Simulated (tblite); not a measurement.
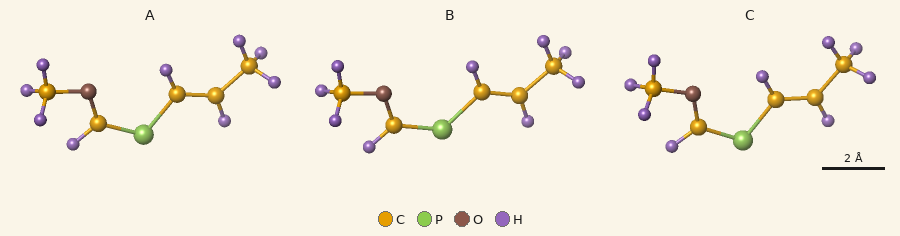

3 geometries from one relaxation of C5H9OP, in shuffled order. The picture is a ball-and-stick view, seen at a tilt.

Level of theory: GFN2-xTB geometry optimisation, gas phase in tblite. 

Put them in the order of the run, from the start to the converged end.

Answer. B, A, C. They are steps 0, 24, 50, at +46.2 kJ/mol, +6.20 kJ/mol relative to the last. An H atom moves most after the best rigid fit: 0.57 Å. By element the largest moves are H 0.57 Å, P 0.42 Å, C 0.40 Å, O 0.32 Å. Some distances before and after: C–P 1.841 → 1.804 Å, C–O 1.425 → 1.406 Å, C–O 1.338 → 1.354 Å, C–C 1.504 → 1.490 Å. Bond angles that change, for instance: C–P–C 120.9° → 100.7°, P–C–H 123.9° → 118.4°, P–C–O 120.5° → 125.4°. The energy falls by 46.2 kJ/mol in 50 geometry steps. The run took 0.31 s on 1 thread of Arm Neoverse V1, on a shared host.
